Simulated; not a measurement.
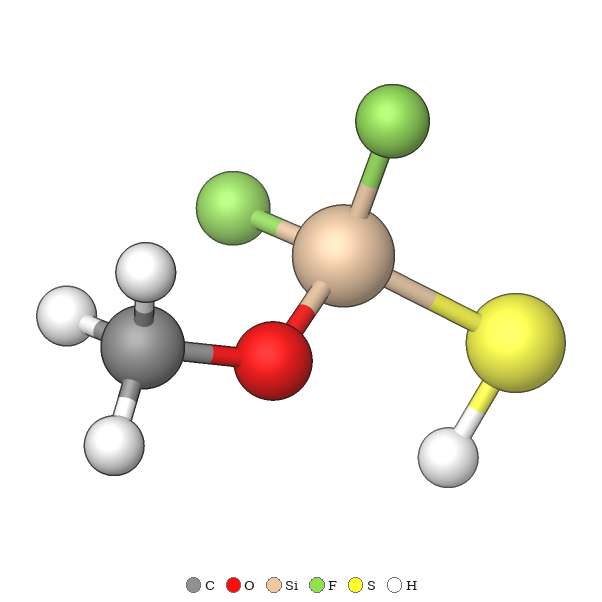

Rendered structure (ball-and-stick style).

Identify the structure.

The molecule is CH4F2OSSi. SMILES: `CO[Si](F)(F)S`. It has no ring. Among its groups: Si–O bond. The point group is C1. Coordination: 1 C tetrahedral; 1 O bent; 1 Si tetrahedral; 1 S bent.

The parts below concern this one geometry. Atoms keep their numbers from picture to picture. Computed geometry: PBE0-D4/def2-TZVP optimisation.

## Electronic properties

Level of theory: RKS B97M-V/def2-TZVPP.

**Give the HOMO energy (Kohn–Sham orbital) at this level.**

−7.19 eV.

**Give the LUMO energy (Kohn–Sham orbital) at this level.**

−0.53 eV.

## Vibrations

Harmonic vibrations computed with RKS PBE0-D4/def2-TZVP at a stationary point of the same level.

**How many vibrational modes are there, and where do they lie?**

24 modes: 62, 79, 116, 152, 199, 227, 330, 337, 368, 568, 740, 811, 918, 958, 1156, 1183, 1221, 1484, 1497, 1501, 2711, 3044, 3117, 3143 cm⁻¹.

## Charges

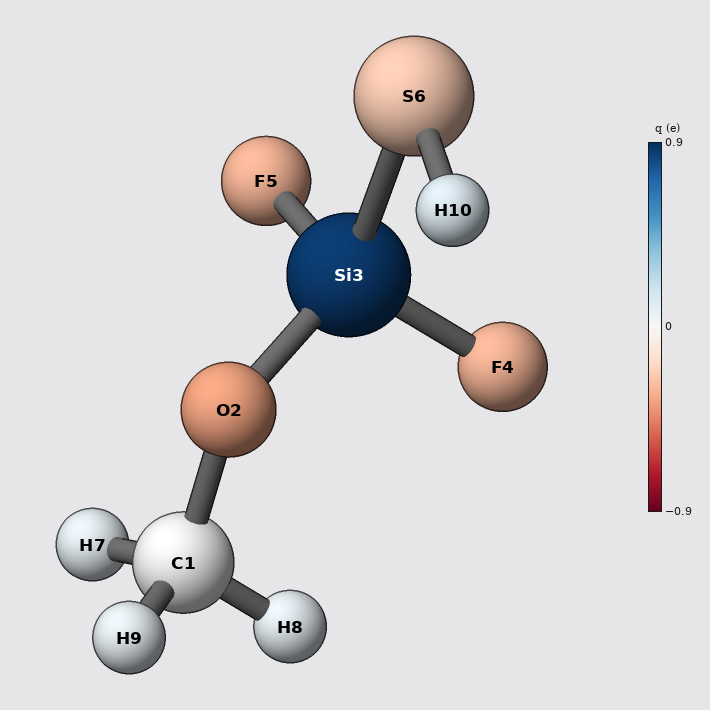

Atoms are coloured by their Mulliken charges. Properties computed with RKS r2SCAN-D4/def2-TZVPP.

**Which atom carries the highest charge (most positive or least negative)?**

Si3 (0.86 e).

**And the lowest?**

O2 (−0.36 e).

List the Mulliken charges.

```
atom  value (e)
  C1       0.00
  O2      −0.36
 Si3       0.86
  F4      −0.30
  F5      −0.30
  S6      −0.23
  H7       0.07
  H8       0.07
  H9       0.07
 H10       0.12
```

## Dipole moment

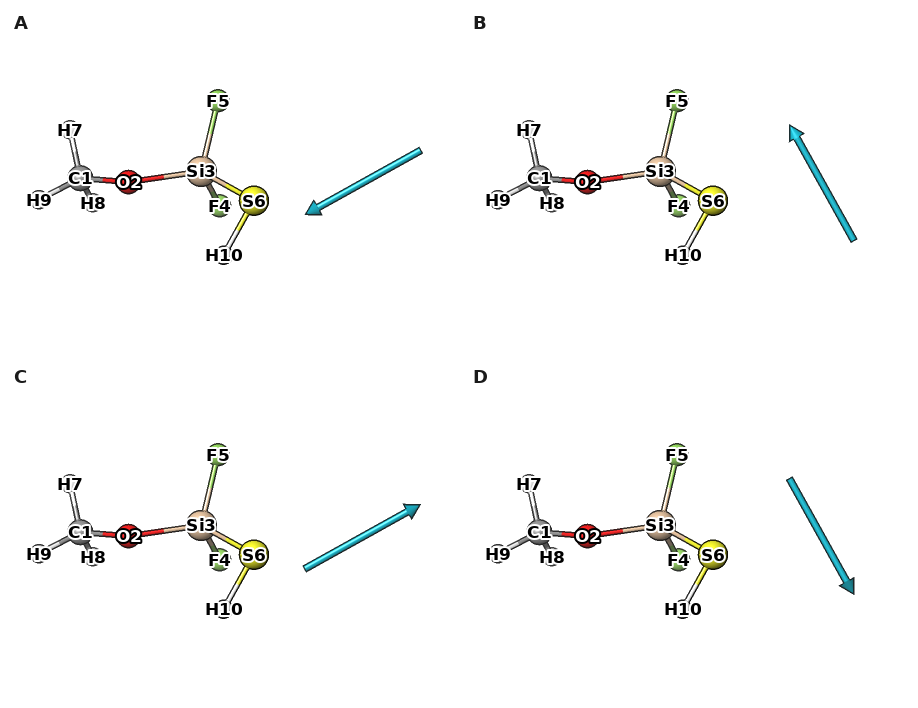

The same molecule four times, each with an arrow. Level of theory: RKS PBE0-D4/def2-TZVP.

**Which arrow points along the dipole moment, from the negative to the positive end?**

A. The dipole moment is 2.28 D; it points from the side of F5 to the side of H9 (the outermost atoms at the two ends).

Mulliken values depend strongly on the basis set and can even reverse the polarity of a bond.

Wall times with 10 atoms in the input: r2SCAN-D4/def2-TZVPP single point, 9 s; B97M-V/def2-TZVPP single point, 17 s; PBE0-D4/def2-TZVP relaxation, 94 s; PBE0-D4/def2-TZVP vibrational analysis, 4.9 min. They ran on 4 threads of Arm Neoverse N1. Launch command: `dft run in.yaml --threads 4 --pin off --events-out ev --progress --plain --max-ram 10444MiB`. Each time covers all that its run computed. The hosts were shared, so the times are rough. The program was a development build.
